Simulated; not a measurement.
# ClGe2H5: the cost of one run

Method: RKS B3LYP-D4/def2-SVP.

### 1 Starting point

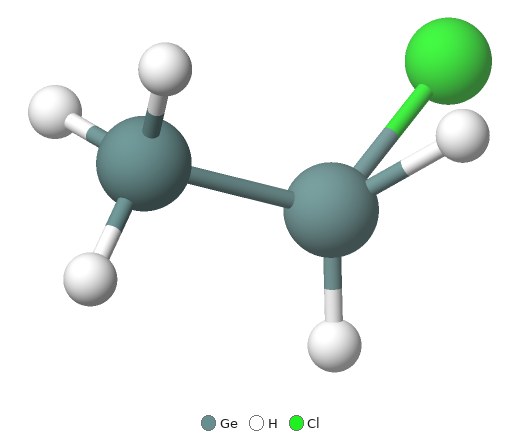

Start, viewed from a chosen angle; germanium teal, hydrogen white, chlorine green.

Structure file:

```xyz
8

Ge    0.0000    0.0000    0.0000
H     0.7476    0.0000    1.5822
Cl    2.3434    0.0000    0.6042
Ge   -1.1304    1.9584   -0.7992
H    -2.6003    1.6043   -1.1405
H    -1.1048    3.0541    0.2968
H    -0.4177    2.4843   -2.0712
H    -0.7300   -1.2648   -0.5162
```

### 2 Pulling towards end A

Springs on the bonds that form and break draw the guess towards this end; the thresholds are loose.

input.yaml

```yaml
crystal:
  periodic: [false, false, false]
  atoms:
    - { symbol: Ge, position_ang: [0.0, 0.0, 0.0] }
    - { symbol: H, position_ang: [0.7476, 0.0, 1.5822] }
    - { symbol: Cl, position_ang: [2.3434, 0.0, 0.6042] }
    - { symbol: Ge, position_ang: [-1.1304, 1.9584, -0.7992] }
    - { symbol: H, position_ang: [-2.6003, 1.6043, -1.1405] }
    - { symbol: H, position_ang: [-1.1048, 3.0541, 0.2968] }
    - { symbol: H, position_ang: [-0.4177, 2.4843, -2.0712] }
    - { symbol: H, position_ang: [-0.73, -1.2648, -0.5162] }
basis:
  gaussian: { orbitals: def2-SVP }
hamiltonian:
  xc: b3lyp
  dispersion: d4
relax:
  f_tol: 0.15
  max_steps: 25
  restrain:
    - { distance: [1, 2], at: 2.57, k: 30.0 }
    - { distance: [0, 1], at: 1.55, k: 30.0 }
    - { distance: [0, 2], at: 2.22, k: 30.0 }
```

On the command line:

```
$ dft run input.yaml --threads 2 --pin off --max-ram 3072MiB --backend cpu --events-out ev --progress --plain --runs-dir out
```

What time and memory should one allow on 2 threads of Arm Neoverse V1, shared host?

About 19 s, with a peak of 0.27 GiB.
